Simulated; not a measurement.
# From LDA to G0W0: ZrSe2/ZrSe2 (1T multilayer)

Wanted: the gap of ZrSe2/ZrSe2 (1T multilayer) with a many-body correction, and the time that it takes.

Main program and level: unnamed code; LDA, then G0W0 on it, plane waves, PAW.

### 1. Starting point

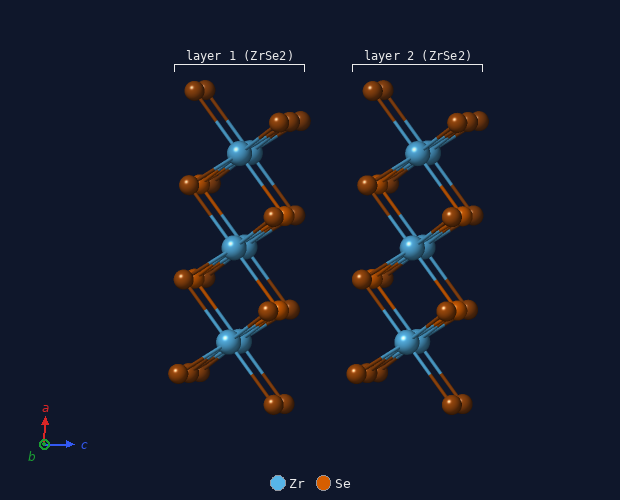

Start, viewed from the side, with the c axis across the page; zirconium blue, selenium orange. 2×1×1 cells are drawn. Some periodic images of atoms are drawn too.

The cell holds 6 atoms: 2 Zr and 4 Se. Its edges and angles: a = 3.790 Å, b = 3.790 Å, c = 46.000 Å, α = 90.0°, β = 90.0°, γ = 120.0°. Regions: layer 1 (ZrSe2), 3 atoms (1 Zr and 2 Se); layer 2 (ZrSe2), 3 atoms (1 Zr and 2 Se). Vacuum lies along c.

The start is a generated structure, not a measured one. The default PAW set here is soft_2. Its files were made with PBE. The Coulomb interaction is cut off across the vacuum.

### 2. Relaxing the structure

The structure is relaxed first.

This step: DFT, LDA, plane waves, PAW.

Input file input.yaml:

```yaml
crystal:
  lattice:
    - [3.79, 0.0, 0.0]
    - [-1.895, 3.2822362803, 0.0]
    - [0.0, 0.0, 46.0]
  atoms:
    - { symbol: Zr, position: [0.0, 0.0, 0.4319565218] }
    - { symbol: Se, position: [0.3333333333, 0.6666666667, 0.4663043478] }
    - { symbol: Se, position: [0.6666666667, 0.3333333333, 0.3976086956] }
    - { symbol: Zr, position: [0.0, 0.0, 0.5680434782] }
    - { symbol: Se, position: [0.3333333333, 0.6666666667, 0.6023913044] }
    - { symbol: Se, position: [0.6666666667, 0.3333333333, 0.5336956522] }
  periodic: [true, true, false]
kpoints:
  mp_grid: { grid: [6, 6, 1] }
hamiltonian:
  xc: lda
scf:
  occupations: { method: fermi_dirac, width: 0.02 }
relax:
  f_tol: 0.01
  max_steps: 100
  cell: {}
output:
  write_density: true
  write_potential: true
  elf: true
  volumetric_format: npy
```

On the command line:

```sh
> dft run input.yaml --threads 4 --pin off --max-ram 17510MiB --backend cpu --events-out ev --progress --plain --runs-dir out
```

Numbers of over 12 decimals in the logs are rounded to 6 here.

What it wrote:

```text
Engine: dft, aarch64-unknown-linux-gnu
Pseudopotentials: kind: paw
Pseudopotential: Zr, paw, valence charge 12, recommended cutoff 420 eV (normal), Zr.paw
Pseudopotential: Se, paw, valence charge 16, recommended cutoff 420 eV (normal), Se.paw
Functional definition: SPW92
  exchange = slater_x
  correlation = pw_c
Crystal: 6 atoms, lattice volume = 572.225 Å³
Basis set: ecut = 420 eV, 11205 PW (Γ)
Bands: 53, of which v1, the nominal top of the filled ones, is band 44 counted from 1 (43 counted from 0)
Symmetry: 12 space group operations
Space group: P-3m1 (ITA 164), of the structure as read, at distance tolerance 8.3e-5 Å
k-points: 7 of 36
Non-local potential: Zr, projectors of the file, l = 0: 3, l = 1: 2, l = 2: 2, l = 3: 2
Non-local potential: Se, projectors of the file, l = 0: 2, l = 1: 2, l = 2: 3, l = 3: 1
PAW form: soft (Blöchl's): semilocal exchange-correlation on the pseudo side does not see the compensation charge
PAW frozen core: Zr, regenerated for the run's functional, and the local potential with it (the file was generated under x = pbe(κ = 0.804, μ = 0.219515), c = pbe(β = 0.066725))
PAW frozen core: Se, regenerated for the run's functional, and the local potential with it (the file was generated under x = pbe(κ = 0.804, μ = 0.219515), c = pbe(β = 0.066725))
PAW one-centre angular grid: Zr, 590 points (default); XC on 64 Gauss nodes
PAW one-centre angular grid: Se, 590 points (default); XC on 64 Gauss nodes
Initial density: superposition of atomic densities (neutral atoms: chi_scale 0, normalization atom), corrected by the library's trained network
Initial wavefunctions: pseudopotential atomic-orbital guess
Functional: x = slater, c = lda
SCF iter   1: F=—  HF=-29695.725600 eV  |F-HF|=—  |Δ(HF+E_count)|=         —  Δρ=2.40e-3  dr2=2.32e-2  ethr=1.77e-3  ⟨swp⟩=12.4  Hψ=1735  notcnv=0
preconditioner: auto → Resta (q_TF=auto, 1.997 Å⁻¹)  ε∞=2.4  [insulator: Δε(μ)=0.329 eV  Ē_g=7.544 eV  σ=0.020 eV  W_gap=1.00  n_scr=82 (ndim 8)  ℏωp=8.8 eV  f_vac=0.720  D(μ)=0.00/eV (n_scr^D=0)  ε∞_Penn≈2.4  vacuum switching on, ρ_ref=4.1e-3 e/Å³]
SCF iter   2: F=—  HF=-29695.718694 eV  |F-HF|=—  |Δ(HF+E_count)|=   6.91e-3  Δρ=1.36e-3  dr2=2.34e-2  ethr=2.64e-5  ⟨swp⟩=3.9  Hψ=994  notcnv=0  defer=21
SCF iter   3: F=—  HF=-29695.717723 eV  |F-HF|=—  |Δ(HF+E_count)|=   9.71e-4  Δρ=8.85e-4  dr2=1.27e-2  ethr=2.64e-5  ⟨swp⟩=2.7  Hψ=517  notcnv=0  defer=21
SCF iter   4: F=—  HF=-29695.716914 eV  |F-HF|=—  |Δ(HF+E_count)|=   8.09e-4  Δρ=2.40e-4  dr2=4.93e-4  ethr=1.45e-5  ⟨swp⟩=2.6  Hψ=506  notcnv=0  defer=21
SCF iter   5: F=—  HF=-29695.716850 eV  |F-HF|=—  |Δ(HF+E_count)|=   6.36e-5  Δρ=8.66e-5  dr2=7.04e-5  ethr=5.60e-7  ⟨swp⟩=3.6  Hψ=701  notcnv=0  defer=21
SCF iter   6: F=—  HF=-29695.716947 eV  |F-HF|=—  |Δ(HF+E_count)|=   9.67e-5  Δρ=2.04e-5  dr2=4.48e-6  ethr=8.00e-8  ⟨swp⟩=3.9  Hψ=731  notcnv=0  defer=21
SCF iter   7: F=—  HF=-29695.716949 eV  |F-HF|=—  |Δ(HF+E_count)|=   2.52e-6  Δρ=6.34e-6  dr2=3.64e-7  ethr=5.10e-9  ⟨swp⟩=3.1  Hψ=537  notcnv=0  defer=21
SCF iter   8: F=-29695.716950 eV  HF=-29695.716950 eV  |F-HF|=7.89e-8  |Δ(HF+E_count)|=   8.36e-7  Δρ=1.67e-6  dr2=3.09e-8  ethr=1.14e-10  ⟨swp⟩=13.9  Hψ=2999  notcnv=0
SCF 1 converged in 8 iterations: F = -29695.716950 eV  dr2 = 3.09e-8
  greatest PAW one-centre occupation: 1.000 electrons in one spin orbital (limit 2), on the Se atom at site 4 (counted from 0), in its partial waves of l = 2
relax step   1: F+E_penalty+E_count = -29695.71695031 eV  Δ(F+E_penalty+E_count) = +0.000e0 eV  max|allowed force component| = 4.967e-1 eV/Å  Δτ_max = 0.0000 Å  P = -5.325 N/m  Ω = 572.225 Å³  fix = [c, alpha, beta]  reactions: c +0.000 N/m  (8 SCF iters, dr2 threshold 1.00e-7 eV, accepted)
[...]
relax step   2: F+E_penalty+E_count = -29695.70077553 eV  Δ(F+E_penalty+E_count) = +1.617e-2 eV  max|allowed force component| = 8.793e-1 eV/Å  Δτ_max = 0.1929 Å  P = +4.456 N/m  Ω = 547.324 Å³  energy of the carried Pulay correction = +1.209e-3 eV  fix = [c, alpha, beta]  (8 SCF iters, dr2 threshold 6.00e-7 eV, rejected (line search))
[...]
relax step   3: F+E_penalty+E_count = -29695.83040597 eV  Δ(F+E_penalty+E_count) = -1.135e-1 eV  max|allowed force component| = 1.276e-1 eV/Å  Δτ_max = 0.0947 Å  P = -0.540 N/m  Ω = 548.769 Å³  energy of the carried Pulay correction = +1.137e-3 eV  fix = [c, alpha, beta]  reactions: c -0.000 N/m  (11 SCF iters, accepted)
[...]
relax step   4: F+E_penalty+E_count = -29695.83705638 eV  Δ(F+E_penalty+E_count) = -6.650e-3 eV  max|allowed force component| = 1.120e-2 eV/Å  Δτ_max = 0.0968 Å  P = -0.015 N/m  Ω = 549.352 Å³  energy of the carried Pulay correction = +1.108e-3 eV  fix = [c, alpha, beta]  reactions: c -0.000 N/m  (8 SCF iters, dr2 threshold 6.00e-7 eV, accepted)
[...]
relax step   5: F+E_penalty+E_count = -29695.83733819 eV  Δ(F+E_penalty+E_count) = -2.818e-4 eV  max|allowed force component| = 2.258e-2 eV/Å  Δτ_max = 0.0253 Å  P = +0.074 N/m  Ω = 549.111 Å³  energy of the carried Pulay correction = +1.120e-3 eV  fix = [c, alpha, beta]  reactions: c +0.000 N/m  (9 SCF iters, dr2 threshold 7.84e-9 eV, accepted)
[...]
relax step   6: F+E_penalty+E_count = -29695.83748032 eV  Δ(F+E_penalty+E_count) = -1.421e-4 eV  max|allowed force component| = 8.750e-4 eV/Å  Δτ_max = 0.0078 Å  P = +0.003 N/m  Ω = 549.060 Å³  energy of the carried Pulay correction = +1.123e-3 eV  fix = [c, alpha, beta]  reactions: c +0.000 N/m  (7 SCF iters, dr2 threshold 3.19e-8 eV, accepted)
[...]
relax step   7: F+E_penalty+E_count = -29695.83642368 eV  Δ(F+E_penalty+E_count) = +1.057e-3 eV  max|allowed force component| = 8.286e-4 eV/Å  Δτ_max = 0.0000 Å  P = -0.000 N/m  Ω = 549.060 Å³  fix = [c, alpha, beta]  reactions: c -0.000 N/m  stress off target by 4.79e-4 N/m on what of the cell is left free  SCF on the basis re-selected at this cell (its energy is not comparable with the rows above)  (7 SCF iters)
basis re-selected at this cell: Δ(F+E_penalty+E_count) = +1.057e-3 eV, ΔP = -0.004 N/m vs the last step (what re-selecting the basis moved, of the pressure what is left beyond the Pulay correction that the steps carried, after the strain that the cell walked since its last selection, with what the two solves' SCF thresholds leave and, on support functions, any second-order correction that the steps lacked; it is no measure of the basis error at this ecutwfc). The dense FFT grid was sized anew with the basis: this SCF ran on 25×25×320 points, the steps before it on 27×27×320, so part of this shift can come from that change (see relax.cell in the input reference). [rest of the remark cut]
WARN: The output density's exchange-correlation potential varies sharply where the density is thin. Do not read a vacuum level from v_tot or v_xc, or from such a field of the output density. On a cell that repeats whose density bears no net charge and no dipole along the vacuum's axis use v_es (v_loc + v_h of the components); under efield.dipole_correction with no amplitude use v_es + v_field, which holds any externa [...]
SCF converged after 7 iterations
Free energy (F): -29695.836424 eV
Harris-Foulkes:  -29695.836424 eV  (|F-HF|=1.53e-10)
Internal energy: -29695.836012 eV  (E = F + TS)
E sigma→0 (E₀):  -29695.836218 eV
Entropy (-TS):   -0.000412 eV (-0.069 meV/atom)
Fermi energy:    -5.557842 eV
--- Per-component energies (eV) ---
  E_band       = -3071.585553
  E_kinetic    = 1148.256738
  E_local      = -463597.907475  (includes V_loc(G=0)·N_el)
  E_nonlocal   = -2193.517342
  E_hartree    = 230829.944574
  E_xc         = -738.817382
  E_vxc        = -779.627405  (∫ρ·V_xc dr)
  E_paw        = -13003.515174  (= ΣΔE_a)
  E_vpaw       = 691.321729  (= ΣTr[D̂ρ^β])
  E_aug_tail   = -0.002376  (compensation charges beyond the density's cutoff)
  E_ewald      = 217850.112173
  E_core_change = 9.610251  (= ΣΔE_core)
  E_smearing   = -0.000412  (= −TS)
  E_closure    = 0.000000  (closes the sum)
  Σ components = -29695.836424   (vs F -29695.836424, Δ=0.00e0)
--- Forces (eV/Å), atoms counted from 1 ---
  atom   1  Zr    -0.00000000     0.00000000     0.00059206
  atom   2  Se     0.00000000     0.00000000     0.00027425
  atom   3  Se     0.00000000    -0.00000000     0.00082862
  atom   4  Zr    -0.00000000    -0.00000000    -0.00059206
  atom   5  Se    -0.00000000     0.00000000    -0.00082862
  atom   6  Se     0.00000000    -0.00000000    -0.00027425
  max |Σ_I F_I| component: 9.40e-18 eV/Å
--- 2D stress c σ (N/m, compression-positive) ---
       -0.000479      -0.000000       0.000000
       -0.000000      -0.000479       0.000000
        0.000000       0.000000      -0.000000
  P = ½ c Tr σ = -0.0005 N/m
--- Band table (eV; the first three rows and the last of 7) ---
  k-point 0: bands = [... 40 lower, -5.7856, -5.7856, -5.6382, -5.6382, -4.6841, -4.6841, -4.6612, -4.6612, ... 5 higher]
  k-point 1: bands = [... 40 lower, -6.7753, -6.5328, -6.3602, -6.1215, -4.7425, -4.7243, -3.8701, -3.8408, ... 5 higher]
  k-point 2: bands = [... 40 lower, -7.3195, -6.9497, -6.7319, -6.6588, -5.2661, -5.1549, -3.2718, -3.1997, ... 5 higher]
  k-point 6: bands = [... 40 lower, -8.0490, -7.8459, -7.8459, -7.5998, -3.8721, -3.8369, -3.4485, -3.4485, ... 5 higher]
  the weakly bound empty levels are not read free of the cell's end (no_gap_told)
--- Relaxed structure (6 steps of the walk, 5 accepted, 1 SCFs on fresh bases) ---
  F+E_penalty+E_count = -29695.83642368 eV   max|allowed force component| = 8.286e-4 eV/Å   (the final SCF, on the basis selected at the relaxed cell)
  cell:  # Å, volume = 549.0596 Å³
    - [3.712492, 0, 0]
    - [-1.856246, 3.215112, 0]
    - [0, 0, 46.0]
  atoms:
    - { symbol: Zr, position: [0, 0, 0.435319] }
    - { symbol: Se, position: [0.333333, 0.666667, 0.469502] }
    - { symbol: Se, position: [0.666667, 0.333333, 0.401303] }
    - { symbol: Zr, position: [0, 0, 0.564681] }
    - { symbol: Se, position: [0.333333, 0.666667, 0.598697] }
    - { symbol: Se, position: [0.666667, 0.333333, 0.530498] }
```

It took 24 s on 4 threads of Arm Neoverse V1, shared host; peak memory 1.1 GiB; 94 s of CPU time.

Step by step:

```tsv
step	energy less that of the first step (eV)	largest force component (eV/Å)	volume (Å³)
1	0.0000	0.4967	572.23
2	0.0162	0.8793	547.32
3	-0.1135	0.1276	548.77
4	-0.1201	0.0112	549.35
5	-0.1204	0.0226	549.11
6	-0.1205	0.0009	549.06
7*	-0.1195	0.0008	549.06
```

Relaxation steps marked * repeat the geometry before them on a plane-wave basis chosen anew for their cell, so energy and pressure can jump there. Relaxation step 2 was tried and not accepted.

The run keeps the 12 symmetry operations that it works with, so distortions that break them were not tested.

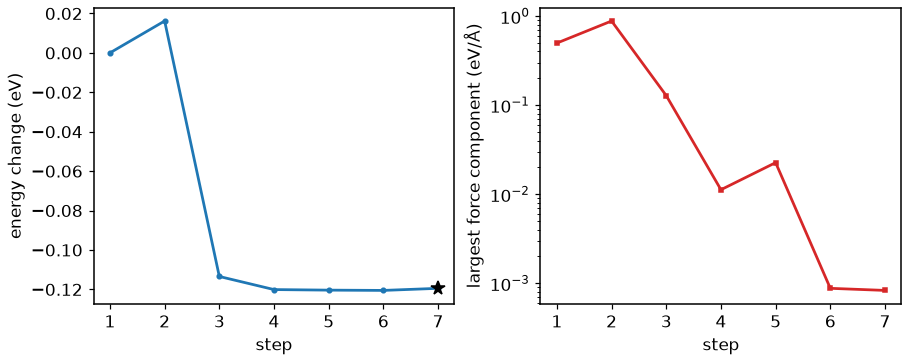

Energy and largest force along the relaxation. Stars mark steps on a basis chosen anew.

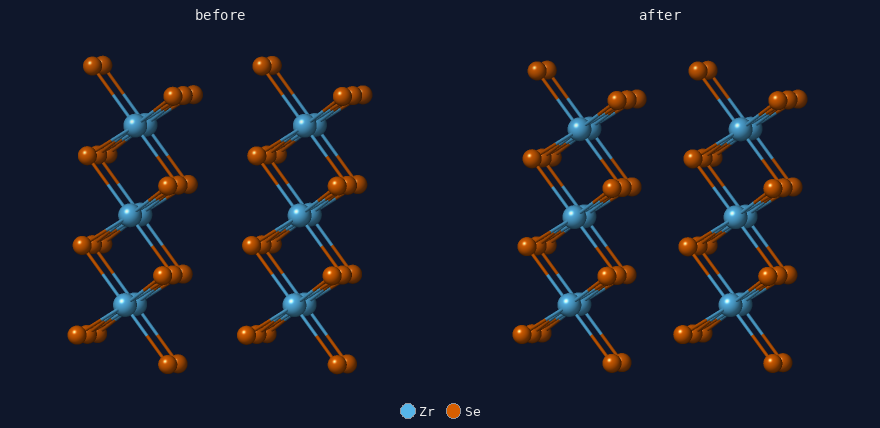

The structure before and after the relaxation, drawn at the same scale.

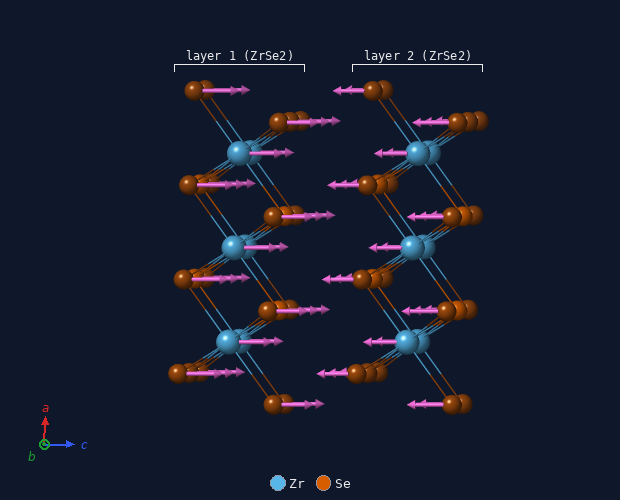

Displacements in the relaxation, exaggerated, measured against the changing cell; the longest in the cell stands for 0.17 Å. 2×1×1 cells are drawn. Some periodic images of atoms are drawn too.

```tsv
cell as run	before	after	change
a (Å)	3.790	3.712	-2.0 %
b (Å)	3.790	3.712	-2.0 %
```

The atoms that moved most (Å, along periodic axes as changes of fractional coordinates times the final cell, across vacuum about the mean position):

```tsv
atom	dx	dy	dz	length
Se3	0.000	0.000	0.170	0.170
Se5	0.000	0.000	-0.170	0.170
Zr4	0.000	0.000	-0.155	0.155
Zr1	0.000	0.000	0.155	0.155
Se2	0.000	0.000	0.147	0.147
Se6	0.000	0.000	-0.147	0.147
```

The relaxed structure:

```xyz
6
Lattice="3.7125 0.0000 0.0000 -1.8562 3.2151 0.0000 0.0000 0.0000 46.0000" Properties=species:S:1:pos:R:3
Zr    0.0000    0.0000   20.0247
Se    0.0000    2.1434   21.5971
Se    1.8562    1.0717   18.4600
Zr    0.0000    0.0000   25.9753
Se    0.0000    2.1434   27.5400
Se    1.8562    1.0717   24.4029
```

The program's warnings for this run: xc potential rough in thin density.

### 3. Bands along the symmetry lines

Levels along a band path and on the mesh show where this functional puts the band edges.

The cell differs from the one that the last finished run ended in (c 46.000 → 41.400 Å).

Input file input.yaml:

```yaml
crystal:
  lattice:
    - [3.7124920231, 0.0, 0.0]
    - [-1.8562460115, 3.2151124033, 0.0]
    - [0.0, 0.0, 41.4]
  atoms:
    - { symbol: Zr, position: [0.0, 0.0, 0.4281324749] }
    - { symbol: Se, position: [0.3333333333, 0.6666666667, 0.4661134961] }
    - { symbol: Se, position: [0.6666666667, 0.3333333333, 0.3903370596] }
    - { symbol: Zr, position: [0.0, 0.0, 0.5718675251] }
    - { symbol: Se, position: [0.3333333333, 0.6666666667, 0.6096629404] }
    - { symbol: Se, position: [0.6666666667, 0.3333333333, 0.5338865039] }
  periodic: [true, true, false]
kpoints:
  mp_grid: { grid: [6, 6, 1] }
  band_path:
    path:
      - [0, 0, 0]
      - [0.5, 0, 0]
      - [0.3333333333333, 0.3333333333333, 0]
      - [0, 0, 0]
    npoints: 10
hamiltonian:
  xc: lda
scf:
  occupations: { method: fermi_dirac, width: 0.02 }
  n_extra_bands: 6
output:
  eigenvalues: true
  forces: true
  stress: true
  write_density: true
  write_potential: true
  elf: true
  volumetric_format: npy
```

What it wrote:

```text
[...]
Crystal: 6 atoms, lattice volume = 494.154 Å³
Basis set: ecut = 420 eV, 9715 PW (Γ)
Bands: 50, of which v1, the nominal top of the filled ones, is band 44 counted from 1 (43 counted from 0)
Symmetry: 12 space group operations
[...]
k-points: 7 of 36
[...]
SCF iter   1: F=—  HF=-29695.854329 eV  |F-HF|=—  |Δ(HF+E_count)|=         —  Δρ=2.60e-3  dr2=3.07e-2  ethr=1.77e-3  ⟨swp⟩=10.6  Hψ=1656  notcnv=0
[...]
SCF iter   8: F=-29695.836434 eV  HF=-29695.836434 eV  |F-HF|=5.65e-9  |Δ(HF+E_count)|=   1.96e-7  Δρ=2.12e-6  dr2=3.32e-8  ethr=1.14e-10  ⟨swp⟩=18.3  Hψ=3510  notcnv=0
SCF 1 converged in 8 iterations: F = -29695.836434 eV  dr2 = 3.32e-8
[...]
NSCF: frozen V_eff on 31 k-points
[...]
SCF converged after 8 iterations
Free energy (F): -29695.836434 eV
[...]
Internal energy: -29695.836022 eV  (E = F + TS)
E sigma→0 (E₀):  -29695.836228 eV
Entropy (-TS):   -0.000412 eV (-0.069 meV/atom)
Fermi energy:    -5.557964 eV
[...]
--- Forces (eV/Å), atoms counted from 1 ---
  atom   1  Zr     0.00000000    -0.00000000     0.00061618
  atom   2  Se     0.00000000    -0.00000000     0.00029878
  atom   3  Se    -0.00000000     0.00000000     0.00075298
  atom   4  Zr    -0.00000000     0.00000000    -0.00061618
  atom   5  Se     0.00000000    -0.00000000    -0.00075298
  atom   6  Se    -0.00000000     0.00000000    -0.00029878
  max |Σ_I F_I| component: 1.86e-17 eV/Å
--- 2D stress c σ (N/m, compression-positive) ---
       -0.000197       0.000000       0.000000
        0.000000      -0.000197       0.000000
        0.000000       0.000000       0.000000
  P = ½ c Tr σ = -0.0002 N/m
--- Band table (eV; the first three rows and the last of 7) ---
  k-point 0: bands = [... 40 lower, -5.7858, -5.7858, -5.6383, -5.6383, -4.6842, -4.6842, -4.6613, -4.6613, ... 2 higher]
  k-point 1: bands = [... 40 lower, -6.7755, -6.5329, -6.3604, -6.1217, -4.7426, -4.7244, -3.8702, -3.8409, ... 2 higher]
  k-point 2: bands = [... 40 lower, -7.3196, -6.9498, -6.7320, -6.6589, -5.2662, -5.1550, -3.2719, -3.1998, ... 2 higher]
  k-point 6: bands = [... 40 lower, -8.0491, -7.8460, -7.8460, -7.6000, -3.8722, -3.8370, -3.4486, -3.4486, ... 2 higher]
```

Elapsed: 7.8 s, on 4 threads; peak memory 1 GiB.

Reading the cycles: dr2 is the Hartree energy of the density residual (eV), the measure of convergence; HF is the Harris–Foulkes estimate of the energy, which meets the free energy F at convergence.

Numbers from this step:

```yaml
filled_bands: 44
gap: 0.1689 eV
valence_top_at: Γ
conduction_bottom_at: M
least_direct_gap: 0.9541 eV
cell_height: 41.4 Å
thickness_between_outer_atoms: 9.080 Å
ionisation_potential_top_face: 5.638 eV
electron_affinity_top_face: 5.469 eV
```

Over mesh and path the gap is 0.169 eV, from k = Γ to k = (0.500, 0.000, 0.000). The least direct gap found is 0.954 eV, at k = Γ. The program's warnings for this run: xc potential rough in thin density.

Electronic bands along the path, in eV, zero at the top of the highest nominally filled band:

```tsv
point	band 41	band 42	band 43	band 44	band 45	band 46	band 47	band 48
Γ	-0.15	-0.15	0.00	0.00	0.95	0.95	0.98	0.98
M	-2.06	-1.30	-1.29	-1.03	0.17	0.30	2.61	2.62
K	-2.41	-2.21	-2.21	-1.96	1.77	1.80	2.19	2.19
Γ	-0.15	-0.15	0.00	0.00	0.95	0.95	0.98	0.98
```

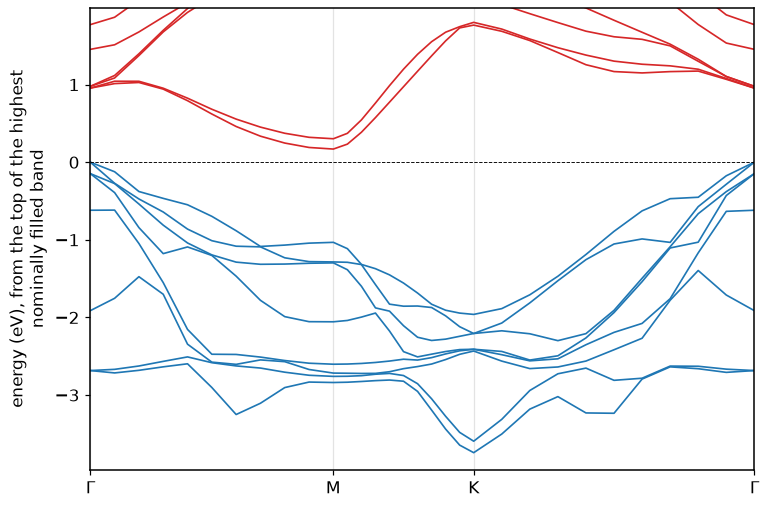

Electronic bands along the path; lines of filled and empty bands in two colours.

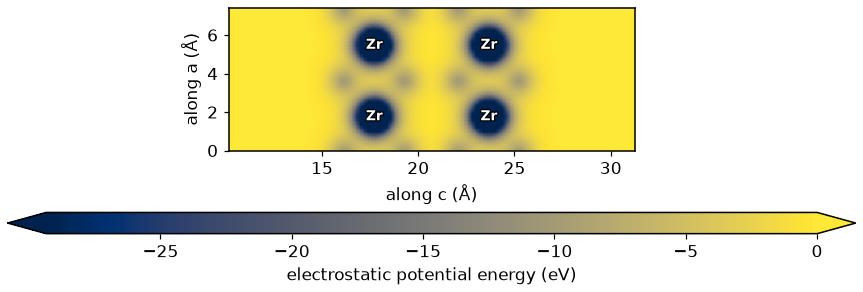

Electrostatic potential energy in the ca plane at fractional y = 0.000, with atoms of Zr within 0.2 Å of it. With pseudopotentials it is smooth inside the atoms' cores, unlike the true potential. The map starts off the cell's origin, so that atoms lie inside it. The far vacuum is left out of the map.

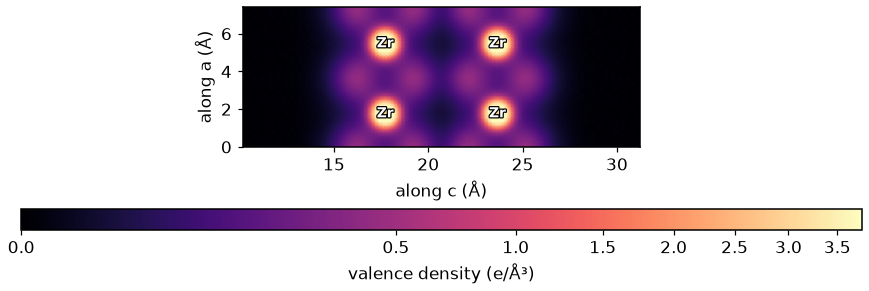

Valence density in the ca plane at fractional y = 0.000, with atoms of Zr within 0.2 Å of it. It is the smooth field of the valence electrons, not physical close to the nuclei. The map starts off the cell's origin, so that atoms lie inside it. The colour scale is stretched toward low values. The far vacuum is left out of the map.

(Part 1 of 2 ends here.)

[Paths, hosts, dates, memory and timing lines, banners, echoed tables and standing remarks are left out of the program output.]

[Logs are printed without paths, hosts, clocks, repeated set-up lines and the standing remarks that a program may print on its own settings, such as how far it seeks lower states.]

[Runs of the session that timed out or met a known fault of the program may be left out.]

[Cells called generated may have been cut or substituted from an entry of the Crystallography Open Database or the Materials Project.]

[Hosts, paths, dates, database ids (printed as entryN), source tags and the programs' standing remarks are cut or masked in the printed files.]
